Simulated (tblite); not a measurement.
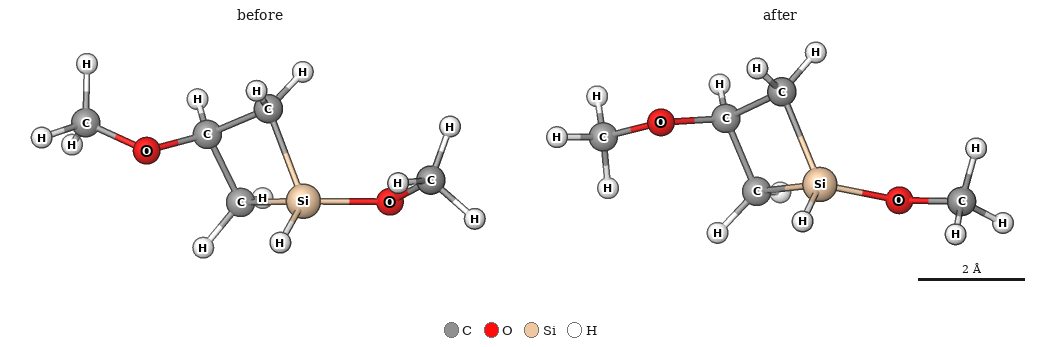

The structure of C₅H₁₂O₂Si before (left) and after (right) a relaxation, at one scale.

A ball-and-stick model, seen at a tilt.

The calculation used GFN2-xTB geometry optimisation, gas phase in tblite. 

Summarise the run.

The energy falls by 79.2 kJ/mol in 232 geometry steps. The largest moves after the best rigid fit, 1.23 Å, are those of H atoms. By element the largest moves are H 1.23 Å, O 0.55 Å, C 0.49 Å, Si 0.44 Å. Some distances before and after: O–Si 1.692 → 1.621 Å, C–H 1.137 → 1.089 Å, C–Si 1.854 → 1.895 Å, C–O 1.366 → 1.402 Å. Bond angles that change, for instance: Si–O–C 110.3° → 128.9°, C–Si–O 110.0° → 120.4°, Si–C–H 109.6° → 119.3°. Groups turn about C–O by about 45°, C–O by about 35°.

The GFN2-xTB geometry optimisation behind this (20 atoms in its input) took 1.8 s (wall time) on one thread of Arm Neoverse V1, with a peak memory of 0.18 GiB. The host was shared with other jobs.
